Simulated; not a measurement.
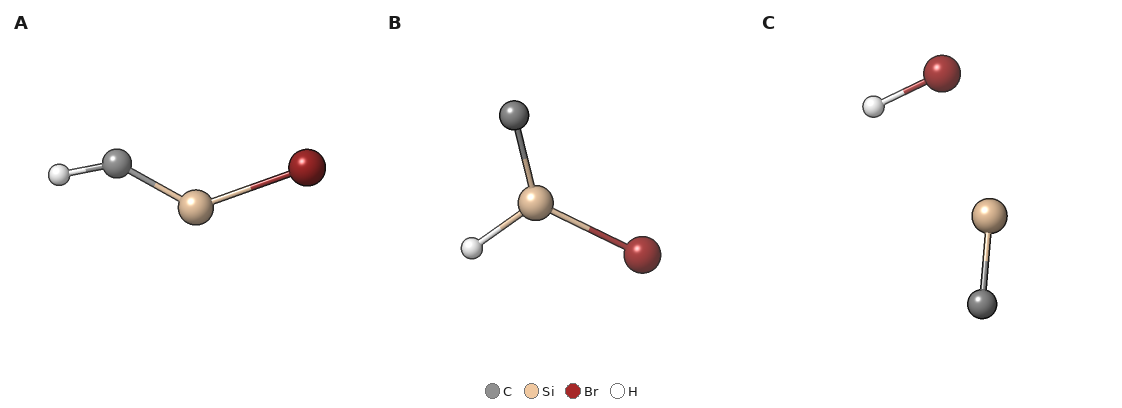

3 stationary structures of one formula. Geometries: PBE-D4/def2-SVP. Electronic energies: PBE-D4/def2-SVP, without zero-point energy. No frequency run is at hand to confirm each as a minimum.

Question: Rank them by energy, lowest first.

Answer: A is lowest (Cs); B lies 220.0 kJ/mol above it (Cs), C lies 396.8 kJ/mol above it.

Timing: 3 timed runs behind this (inputs of 4 atoms) needed 4.9 to 28 s of wall time each, on 2 threads of Arm Neoverse V2. The hosts were shared, so the times are rough. The program was a development build.
